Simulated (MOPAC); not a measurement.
# Run report: CH5Cl2FNSi2 (charge +1), geometry relaxation (part 1 of 2)

System: CH5Cl2FNSi2, charge +1.
Method: PM6-D3, closed shell, dispersion D3 (MOPAC 23.2.5).

The geometry was optimised with PM6-D3.

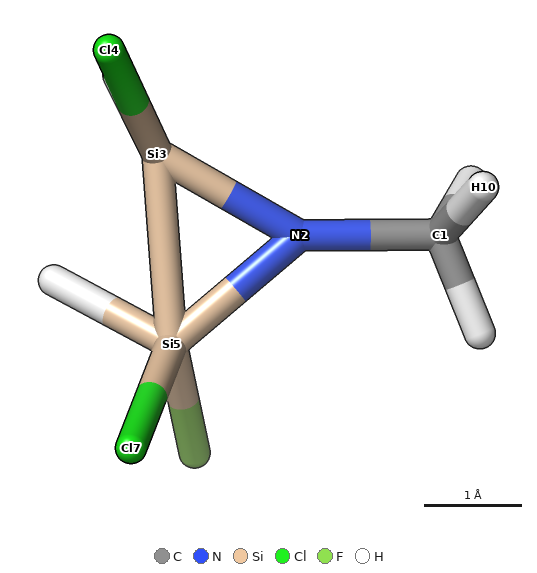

The structure as given in the input (stick view, seen on its broad side; atoms are numbered from 1 in the order of the input). Bond lengths as drawn: Cl–Si 2.01 to 2.02 Å, C–H 1.11 Å, C–N 1.46 Å, F–Si 1.60 Å, H–Si 1.47 to 1.56 Å, N–Si 1.70 to 1.74 Å and Si–Si 1.98 Å.

## The input (run.mop)
```
PM6-D3 CHARGE=1 CYCLES=300 DISP GNORM=0.05 AUX(PRECISION=6) T=10M THREADS=1
CH5Cl2FNSi2 charge 1

C      1.216400 +1    -1.294993 +1     0.849633 +1
N      0.206813 +1    -0.399713 +1     0.284125 +1
Si    -1.310913 +1    -0.168639 +1    -0.456098 +1
Cl    -1.747345 +1    -0.835641 +1    -2.314565 +1
Si    -0.058647 +1     1.293662 +1    -0.010263 +1
F      0.400849 +1     2.120569 +1     1.281163 +1
Cl     0.859391 +1     2.274723 +1    -1.501910 +1
H      0.802544 +1    -1.853806 +1     1.710168 +1
H      2.105429 +1    -0.739752 +1     1.203348 +1
H      1.553102 +1    -2.025748 +1     0.089454 +1
H     -2.495015 +1    -0.474514 +1     0.352171 +1
H     -1.581094 +1     1.584263 +1     0.158781 +1
```

Run on 1 thread of Arm Neoverse V2, 24 GiB of memory available, shared host.

Launched with:
```bash
mopac run.mop
```

## What the program printed
```
MOPAC v23.2.5
PM6-D3 CALCULATION RESULTS

 *  PM6-D3     - CORRECT DISPERSION USING D3 METHOD
 *
 *
 *
 *                 CHARGE ON SYSTEM = +1
 *
 *
 *
 *  THREADS=1  - MULTI-THREADING NOT USED
 *  CYCLES=    - DO A MAXIMUM OF 300 STEPS
 *  GNORM      - EXIT WHEN GRADIENT NORM DROPS BELOW 0.050
 *  AUX        - OUTPUT AUXILIARY INFORMATION
 *  DISP       - PRINT DISPERSION AND HYDROGEN BOND ENERGIES
PM6-D3 CHARGE=1 CYCLES=300 DISP GNORM=0.05 AUX(PRECISION=6) T=10M THREADS=1
 CH5Cl2FNSi2 charge 1

   ATOM   CHEMICAL          X               Y               Z
  NUMBER   SYMBOL      (ANGSTROMS)     (ANGSTROMS)     (ANGSTROMS)

     1       C          1.21640000  *  -1.29499300  *   0.84963300  *
     2       N          0.20681300  *  -0.39971300  *   0.28412500  *
     3      Si         -1.31091300  *  -0.16863900  *  -0.45609800  *
     4      Cl         -1.74734500  *  -0.83564100  *  -2.31456500  *
     5      Si         -0.05864700  *   1.29366200  *  -0.01026300  *
     6       F          0.40084900  *   2.12056900  *   1.28116300  *
     7      Cl          0.85939100  *   2.27472300  *  -1.50191000  *
     8       H          0.80254400  *  -1.85380600  *   1.71016800  *
     9       H          2.10542900  *  -0.73975200  *   1.20334800  *
    10       H          1.55310200  *  -2.02574800  *   0.08945400  *
    11       H         -2.49501500  *  -0.47451400  *   0.35217100  *
    12       H         -1.58109400  *   1.58426300  *   0.15878100  *

          CARTESIAN COORDINATES

    NO.       ATOM           X           Y           Z

     1         C          1.2164     -1.2950      0.8496
     2         N          0.2068     -0.3997      0.2841
     3        Si         -1.3109     -0.1686     -0.4561
     4        Cl         -1.7473     -0.8356     -2.3146
     5        Si         -0.0586      1.2937     -0.0103
     6         F          0.4008      2.1206      1.2812
     7        Cl          0.8594      2.2747     -1.5019
     8         H          0.8025     -1.8538      1.7102
     9         H          2.1054     -0.7398      1.2033
    10         H          1.5531     -2.0257      0.0895
    11         H         -2.4950     -0.4745      0.3522
    12         H         -1.5811      1.5843      0.1588

           Empirical Formula: C H5 N Si2 Cl2 F  =    12 atoms

      MOLECULAR POINT GROUP   :   C1

      RHF CALCULATION, NO. OF DOUBLY OCCUPIED LEVELS = 21

          Geometry optimization using EF

          DIAGONAL MATRIX USED AS START HESSIAN
```

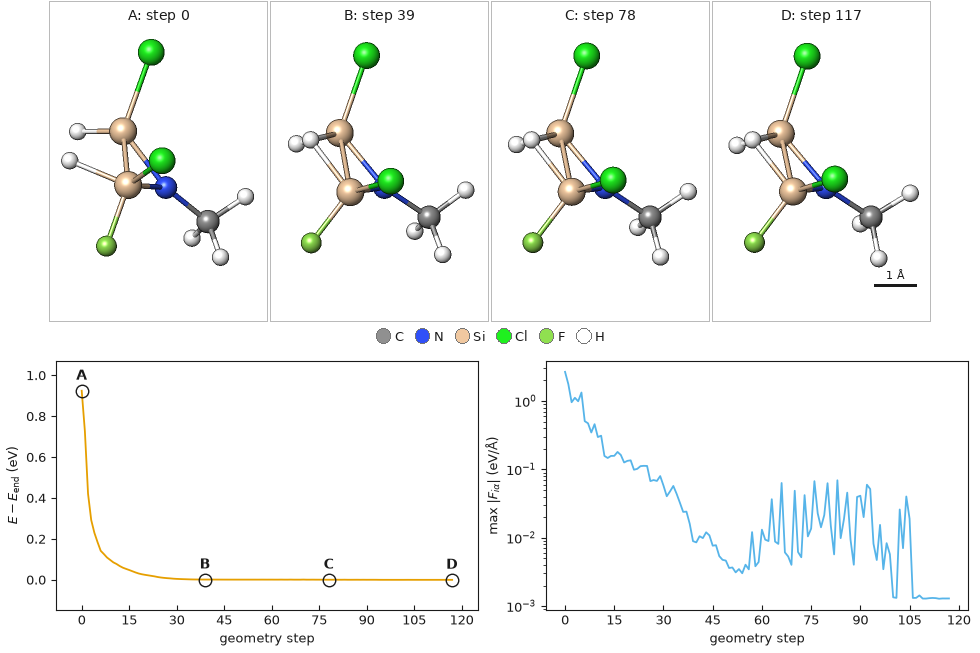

Frames of the relaxation (ball-and-stick view, seen at a tilt) above the curves, on which the letters mark them (steps are counted from 0).

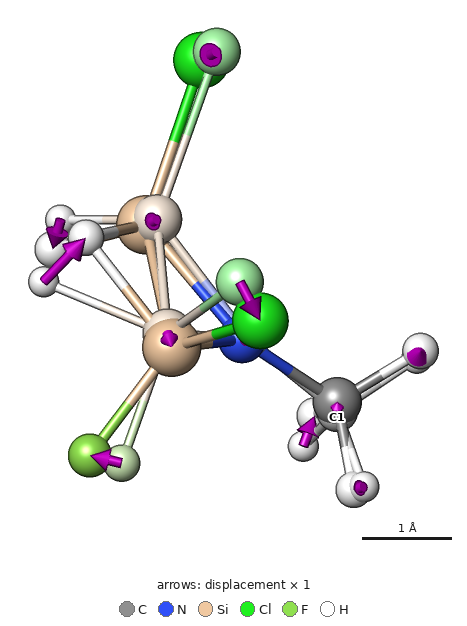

Start (faint) and end (solid) with the displacements as pink arrows, at true length (ball-and-stick view, seen at a tilt). The two geometries are laid on each other by the best rigid fit. The largest move after the best rigid fit is that of H12, 0.72 Å. Largest moves by element: H 0.72 Å, Cl 0.50 Å, F 0.37 Å, Si 0.23 Å, N 0.13 Å, C 0.12 Å. Distances before and after: Si3–Si5 1.976 → 2.298 Å, Si3–H12 1.877 → 1.685 Å, Si5–Cl7 2.008 → 1.950 Å, Si5–F6 1.601 → 1.554 Å. Among the angles that change: Si3–Si5–F6 138.3° → 120.2°, Si3–Si5–H12 62.8° → 47.1°, Si3–N2–Si5 70.0° → 84.0°. After 117 geometry steps the energy has fallen by 0.925 eV. Largest force component: 2.7 eV/Å at the start, 0.0013 eV/Å at the end. (Atoms are counted from 1 in the order of the input.)

```
 CYCLE:     1 TIME:   0.008 TIME LEFT: 10.00M  GRAD.:   116.522 HEAT: -21.60970
 CYCLE:     2 TIME:   0.008 TIME LEFT: 10.00M  GRAD.:    83.811 HEAT: -26.16463
 CYCLE:     3 TIME:   0.008 TIME LEFT: 10.00M  GRAD.:    71.590 HEAT: -33.22887
 CYCLE:     4 TIME:   0.016 TIME LEFT: 10.00M  GRAD.:    59.770 HEAT: -36.18678
 CYCLE:     5 TIME:   0.008 TIME LEFT: 10.00M  GRAD.:    46.472 HEAT: -37.62646
 CYCLE:     6 TIME:   0.008 TIME LEFT: 10.00M  GRAD.:    46.485 HEAT: -38.68300
 CYCLE:     7 TIME:   0.008 TIME LEFT: 10.00M  GRAD.:    31.083 HEAT: -39.65926
 CYCLE:     8 TIME:   0.008 TIME LEFT: 10.00M  GRAD.:    25.652 HEAT: -40.02618
 CYCLE:     9 TIME:   0.008 TIME LEFT: 10.00M  GRAD.:    20.552 HEAT: -40.41825
 CYCLE:    10 TIME:   0.008 TIME LEFT: 10.00M  GRAD.:    24.513 HEAT: -40.69162
[... 98 lines of further cycles ...]
 CYCLE:   109 TIME:   0.000 TIME LEFT:  9.99M  GRAD.:     0.090 HEAT: -42.93323
 CYCLE:   110 TIME:   0.008 TIME LEFT:  9.99M  GRAD.:     0.073 HEAT: -42.93322
 CYCLE:   111 TIME:   0.008 TIME LEFT:  9.99M  GRAD.:     0.068 HEAT: -42.93323
 CYCLE:   112 TIME:   0.008 TIME LEFT:  9.99M  GRAD.:     0.065 HEAT: -42.93323
 CYCLE:   113 TIME:   0.000 TIME LEFT:  9.99M  GRAD.:     0.065 HEAT: -42.93323
 CYCLE:   114 TIME:   0.008 TIME LEFT:  9.99M  GRAD.:     0.067 HEAT: -42.93323
 CYCLE:   115 TIME:   0.008 TIME LEFT:  9.99M  GRAD.:     0.073 HEAT: -42.93323
 CYCLE:   116 TIME:   0.000 TIME LEFT:  9.99M  GRAD.:     0.065 HEAT: -42.93323
 CYCLE:   117 TIME:   0.008 TIME LEFT:  9.99M  GRAD.:     0.065 HEAT: -42.93323
 CYCLE:   118 TIME:   0.008 TIME LEFT:  9.99M  GRAD.:     0.065 HEAT: -42.93323

 HEAT OF FORMATION IS ESSENTIALLY STATIONARY

 -------------------------------------------------------------------------------
 PM6-D3 CHARGE=1 CYCLES=300 DISP GNORM=0.05 AUX(PRECISION=6) T=10M THREADS=1
 CH5Cl2FNSi2 charge 1

     GEOMETRY OPTIMISED USING EIGENVECTOR FOLLOWING (EF).
     SCF FIELD WAS ACHIEVED

                              PM6-D3 CALCULATION

          FINAL HEAT OF FORMATION =        -42.93323 KCAL/MOL =    -179.63261 KJ/MOL

          TOTAL ENERGY            =     -34480.73219 KCAL/MOL = ELECTRONIC ENERGY + CORE-CORE REPULSION
          ENERGY OF ATOMS         =      34442.35732 KCAL/MOL
                              SUM =        -38.37488 KCAL/MOL
          DISPERSION ENERGY       =         -3.97700 KCAL/MOL
          H-BOND ENERGY           =         -0.08219 KCAL/MOL
          MM CORRECTION FOR >N-   =         -0.49916 KCAL/MOL
                              SUM =        -42.93323 KCAL/MOL = FINAL HEAT OF FORMATION

          TOTAL ENERGY            =      -1495.22607 EV
          ELECTRONIC ENERGY       =      -5003.14386 EV
          CORE-CORE REPULSION     =       3507.91779 EV
          COSMO AREA              =        172.37 SQUARE ANGSTROMS
          COSMO VOLUME            =        175.48 CUBIC ANGSTROMS

          GRADIENT NORM           =          0.06500          =       0.01876 PER ATOM
          IONIZATION POTENTIAL    =         14.812663 EV
          HOMO LUMO ENERGIES (EV) =        -14.813 -5.310
          NO. OF FILLED LEVELS    =         21
          MOLECULAR WEIGHT        =        177.1326         POINT GROUP:  C1

          MOLECULAR DIMENSIONS (Angstroms)

            Atom       Atom       Distance
            H     9   Cl     4     5.18194
            H     8   Cl     7     4.97184
            F     6    H    10     3.82745

          SCF CALCULATIONS        =        137

          WALL-CLOCK TIME         =      0.820 SECONDS
          COMPUTATION TIME        =      0.818 SECONDS

   ATOM   CHEMICAL          X               Y               Z
  NUMBER   SYMBOL      (ANGSTROMS)     (ANGSTROMS)     (ANGSTROMS)

     1       C          1.20993426  *  -1.26558751  *   0.60793237  *
     2       N          0.20440241  *  -0.28146193  *   0.16450789  *
     3      Si         -1.43207168  *  -0.27113198  *  -0.38190515  *
     4      Cl         -1.94139439  *  -1.03747067  *  -2.13630327  *
     5      Si          0.09021136  *   1.41396816  *  -0.02705480  *
     6       F          0.04823960  *   2.24153815  *   1.28769648  *
     7      Cl          1.25424139  *   2.31906370  *  -1.30344963  *
     8       H          0.75174017  *  -2.04506197  *   1.24992163  *
     9       H          2.01480257  *  -0.78499018  *   1.20094685  *
    10       H          1.68217177  *  -1.76296030  *  -0.26389139  *
    11       H         -2.42510171  *  -0.54605894  *   0.62561043  *
    12       H         -1.41359428  *   1.40199530  *  -0.58403922  *

                             CARTESIAN COORDINATES

   1    C        1.209934259    -1.265587515     0.607932375
   2    N        0.204402407    -0.281461927     0.164507888
   3   Si       -1.432071679    -0.271131984    -0.381905145
   4   Cl       -1.941394391    -1.037470667    -2.136303268
   5   Si        0.090211362     1.413968155    -0.027054801
   6    F        0.048239597     2.241538150     1.287696481
   7   Cl        1.254241389     2.319063701    -1.303449626
   8    H        0.751740170    -2.045061966     1.249921632
   9    H        2.014802568    -0.784990177     1.200946851
  10    H        1.682171767    -1.762960301    -0.263891387
  11    H       -2.425101714    -0.546058943     0.625610427
  12    H       -1.413594277     1.401995295    -0.584039217

           Empirical Formula: C H5 N Si2 Cl2 F  =    12 atoms

      MOLECULAR POINT GROUP   :   C1

                  EIGENVALUES
 -45.40764 -35.49934 -30.49832 -30.18058 -28.75452 -23.78429 -22.00766 -20.39620
 -20.16626 -19.82350 -19.27467 -19.11144 -18.70600 -17.68167 -17.09995 -16.35109
 -16.28280 -16.12708 -16.02735 -15.49524 -14.81266  -5.31014  -4.91202  -4.75534
  -4.37602  -4.00534  -3.80043  -3.63549  -3.34021  -3.19181  -3.11167  -2.70827
  -2.55421  -2.26890  -1.99271  -1.13930  -0.78075  -0.26059   0.24647   0.91888
   1.40594   1.41691   2.04934  82.17292  82.26255  82.32817  82.67906  82.70910
  82.72506  82.84896  82.93748  83.32066  83.32790

              NET ATOMIC CHARGES AND DIPOLE CONTRIBUTIONS

  ATOM NO.   TYPE          CHARGE      No. of ELECS.   s-Pop       p-Pop       d-Pop
    1          C          -0.247377        4.2474     1.08713     3.16025
    2          N          -0.500366        5.5004     1.51829     3.98208
    3         Si           0.766164        3.2338     1.01954     1.29313     0.92117
    4         Cl          -0.068790        7.0688     1.99341     5.07294     0.00245
    5         Si           0.810902        3.1891     0.86536     1.10947     1.21427
    6          F          -0.266035        7.2660     1.92705     5.33899
    7         Cl          -0.007681        7.0077     1.99215     5.01283     0.00270
    8          H           0.169409        0.8306     0.83059
    9          H           0.172807        0.8272     0.82719
   10          H           0.170756        0.8292     0.82924
   11          H          -0.003194        1.0032     1.00319
   12          H           0.003406        0.9966     0.99659
 DIPOLE           X         Y         Z       TOTAL
 POINT-CHG.    -1.467    -2.284     0.892     2.857
 HYBRID         0.308     0.571     0.007     0.649
 SUM           -1.159    -1.713     0.899     2.255

          ATOMIC ORBITAL ELECTRON POPULATIONS

     Atom    s        px        py        pz      x^2-y^2     xz        z^2       yz        xy
    1  C   1.08713   1.00418   1.00991   1.14615
    2  N   1.51829   1.27771   1.25213   1.45223
    3 Si   1.01954   0.44788   0.33751   0.50774   0.20932   0.35236   0.18541   0.10357   0.07050
    4 Cl   1.99341   1.80592   1.75994   1.50707   0.00020   0.00052   0.00087   0.00069   0.00017
    5 Si   0.86536   0.39341   0.36203   0.35403   0.27822   0.20481   0.24599   0.32748   0.15777
    6  F   1.92705   1.84630   1.79066   1.70202
    7 Cl   1.99215   1.65322   1.73603   1.62357   0.00039   0.00076   0.00051   0.00052   0.00052
    8  H   0.83059
    9  H   0.82719
   10  H   0.82924
   11  H   1.00319
   12  H   0.99659

 *                    *
 * JOB ENDED NORMALLY *
 *                    *

 TOTAL JOB TIME:             0.83 SECONDS

 == MOPAC DONE ==
```

## Trajectory as extended XYZ (Å, eV, eV/Å), 18 of the 118 frames kept, from step=0 to step=117
```
12
Properties=species:S:1:pos:R:3:forces:R:3 step=0 energy=-0.93708
C     1.2164   -1.2950    0.8496    0.1305  -0.1238  -0.2434
N     0.2068   -0.3997    0.2841   -0.7799   0.9099  -0.3286
Si   -1.3109   -0.1686   -0.4561   -1.9942  -1.1227  -0.1075
Cl   -1.7473   -0.8356   -2.3146    0.3054   0.4928   0.6104
Si   -0.0586    1.2937   -0.0103    2.6768   2.0399   1.7199
F     0.4008    2.1206    1.2812   -0.2704  -0.5303  -0.8475
Cl    0.8594    2.2747   -1.5019   -0.4864  -0.4635   0.2626
H     0.8025   -1.8538    1.7102   -0.0809  -0.0336   0.0808
H     2.1054   -0.7398    1.2033    0.0789   0.0614   0.0397
H     1.5531   -2.0257    0.0895    0.0685  -0.1021  -0.0339
H    -2.4950   -0.4745    0.3522    0.3175  -0.2406  -0.1255
H    -1.5811    1.5843    0.1588    0.0342  -0.8874  -1.0271
12
Properties=species:S:1:pos:R:3:forces:R:3 step=7 energy=-1.73570
C     1.1825   -1.2670    0.7811    0.2585  -0.1915   0.4729
N     0.1835   -0.3336    0.2554   -0.3678   0.0976  -0.1487
Si   -1.4190   -0.2738   -0.4037    0.2223  -0.0573  -0.2235
Cl   -1.7129   -0.8004   -2.3068   -0.0355   0.0300   0.2083
Si    0.0626    1.3553    0.0579    0.0942   0.3758  -0.2229
F     0.3847    2.1724    1.3425   -0.1432  -0.0231  -0.2009
Cl    0.8621    2.2265   -1.5146    0.1572   0.0138   0.2341
H     0.7788   -1.8319    1.6583    0.0280   0.0574  -0.1948
H     2.0887   -0.7317    1.1534   -0.0864  -0.0473  -0.0672
H     1.5324   -1.9958    0.0277   -0.0985  -0.0009  -0.1237
H    -2.5211   -0.6118    0.4294   -0.1746  -0.2686   0.2151
H    -1.5097    1.4002   -0.2843    0.1456   0.0140   0.0513
12
Properties=species:S:1:pos:R:3:forces:R:3 step=14 energy=-1.80824
C     1.1716   -1.2721    0.7525   -0.0241  -0.1278  -0.0163
N     0.1677   -0.3182    0.2442    0.0847  -0.0070   0.0124
Si   -1.4451   -0.3130   -0.3711   -0.0129  -0.0344   0.0473
Cl   -1.7489   -0.8328   -2.2641   -0.0851  -0.0330  -0.0090
Si    0.0820    1.3757    0.0096   -0.1051  -0.0108  -0.0124
F     0.3137    2.1981    1.2985   -0.0563   0.0819   0.0892
Cl    0.9791    2.2907   -1.4679    0.0504  -0.0718   0.0387
H     0.7657   -1.8700    1.5981   -0.0032   0.0619  -0.0598
H     2.0752   -0.7497    1.1266    0.0154  -0.0130  -0.0075
H     1.4908   -1.9787   -0.0428   -0.0070   0.0525   0.0180
H    -2.5103   -0.7842    0.4910    0.1575   0.0644  -0.0381
H    -1.4923    1.3702   -0.3046   -0.0142   0.0369  -0.0625
```
